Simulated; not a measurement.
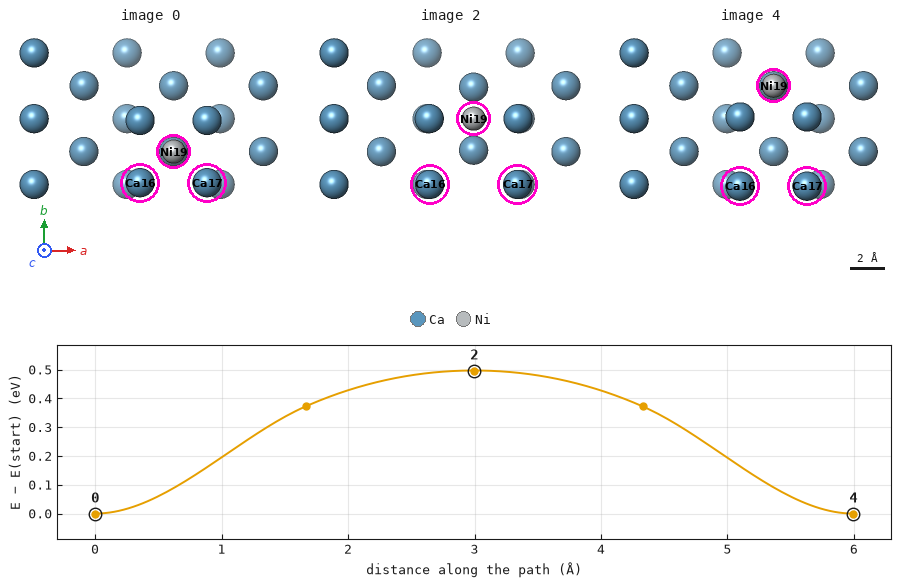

A nudged-elastic-band calculation for Ni on Ca(110) (19 atoms in the cell). Images are numbered from 0 (start) to 4 (end). Style: spheres-only. Shown: the simulation cell, with the vacuum cut short (origin moved), along the c axis. The atoms that move most are ringed.

Method: DFT PBEsol, scalar-relativistic, plane waves, PAW.

Input
```yaml
crystal:
  lattice:
    - [16.74, 0.0, 0.0]
    - [0.0, 7.891312, 0.0]
    - [0.0, 0.0, 14.945656]
  atoms:
    - { symbol: Ca, position: [0.0, 0.0, 0.0669091] }
    - { symbol: Ca, position: [0.3333333, 0.0, 0.0669091] }
    - { symbol: Ca, position: [0.6666667, 0.0, 0.0669091] }
    - { symbol: Ca, position: [0.0, 0.5, 0.0669091] }
    - { symbol: Ca, position: [0.3333333, 0.5, 0.0669091] }
    - { symbol: Ca, position: [0.6666667, 0.5, 0.0669091] }
    - { symbol: Ca, position: [0.16667864, 0.25000396, 0.16040809] }
    - { symbol: Ca, position: [0.48762409, 0.25000623, 0.20201576] }
    - { symbol: Ca, position: [0.84587877, 0.25000496, 0.20194639] }
    - { symbol: Ca, position: [0.16667306, 0.75000883, 0.16010346] }
    - { symbol: Ca, position: [0.48845626, 0.75000525, 0.20076417] }
    - { symbol: Ca, position: [0.84493975, 0.75000484, 0.20058387] }
    - { symbol: Ca, position: [0.04651716, -0.01327237, 0.31645838] }
    - { symbol: Ca, position: [0.28649736, -0.01320872, 0.31672399] }
    - { symbol: Ca, position: [0.66677741, 2.936e-05, 0.30597356] }
    - { symbol: Ca, position: [0.04651822, 0.51330084, 0.31646413] }
    - { symbol: Ca, position: [0.28649798, 0.513238, 0.31672058] }
    - { symbol: Ca, position: [0.66677687, 0.49999359, 0.30597411] }
    - { symbol: Ni, position: [0.1665334, 0.75001514, 0.33364759] }
magnetization:
  spin_polarized: true
basis:
  ecutwfc: 420.0
kpoints:
  mp_grid: { grid: [1, 2, 1] }
hamiltonian:
  xc: pbesol
scf:
  occupations: { method: fermi_dirac, width: 0.1 }
  lower_state_search: "off"
neb:
  images: 3
  f_tol: 0.05
  initial_path: idpp
  max_iterations: 80
  spring: { min: 2.0, max: 10.0 }
  constraints: [{ sites: [0, 1, 2, 3, 4, 5] }]
  final_atoms:
    - { symbol: Ca, position: [0.0, 0.0, 0.0669091] }
    - { symbol: Ca, position: [0.3333333, 0.0, 0.0669091] }
    - { symbol: Ca, position: [0.6666667, 0.0, 0.0669091] }
    - { symbol: Ca, position: [0.0, 0.5, 0.0669091] }
    - { symbol: Ca, position: [0.3333333, 0.5, 0.0669091] }
    - { symbol: Ca, position: [0.6666667, 0.5, 0.0669091] }
    - { symbol: Ca, position: [0.16667306, 0.25000881, 0.16010346] }
    - { symbol: Ca, position: [0.48845626, 0.25000523, 0.20076417] }
    - { symbol: Ca, position: [0.84493975, 0.25000482, 0.20058387] }
    - { symbol: Ca, position: [0.16667864, 0.75000394, 0.16040809] }
    - { symbol: Ca, position: [0.48762409, 0.75000621, 0.20201576] }
    - { symbol: Ca, position: [0.84587877, 0.75000494, 0.20194639] }
    - { symbol: Ca, position: [0.04651822, 0.01330082, 0.31646413] }
    - { symbol: Ca, position: [0.28649798, 0.01323798, 0.31672058] }
    - { symbol: Ca, position: [0.66677687, -6.43e-06, 0.30597411] }
    - { symbol: Ca, position: [0.04651716, 0.48672761, 0.31645838] }
    - { symbol: Ca, position: [0.28649736, 0.48679126, 0.31672399] }
    - { symbol: Ca, position: [0.66677741, 0.50002934, 0.30597356] }
    - { symbol: Ni, position: [0.1665334, 1.25001512, 0.33364759] }
  order_check: true
```

Command:
```bash
dft run input.yaml --threads 4 --pin off --max-ram 10240MiB --backend cpu --events-out ev --progress --plain --runs-dir out
```

Question: What happens along the path, and what is the barrier?

Answer: The barrier is about 0.50 eV in both directions, with image 2 at the top; the ends have the same energy. The Ni atom travels furthest, 3.95 Å from end to end, on a path that bends up to 0.35 Å away from the straight line. At the highest image its nearest neighbour (Ca) is 2.66 Å away, against 2.59 Å at the start, and the surrounding atoms stand up to 0.66 Å off the mean of their end positions. The band converged in 10 iterations. The largest component of the band force went from 3.1 to 0.024 eV/Å. The climbing image converged on the top of the path. A check of its curvatures didn't confirm a first-order saddle.

Limits of the set-up: the k-point mesh may be coarse for a cell with partly filled bands; the periodic images lie only 7.9 Å apart, so the values are limited by the cell's size.

The run took 4.1 min on 4 threads of AMD EPYC 9R45 96-Core Processor (Zen 5), with other jobs on the host, peak memory 6.9 GiB.
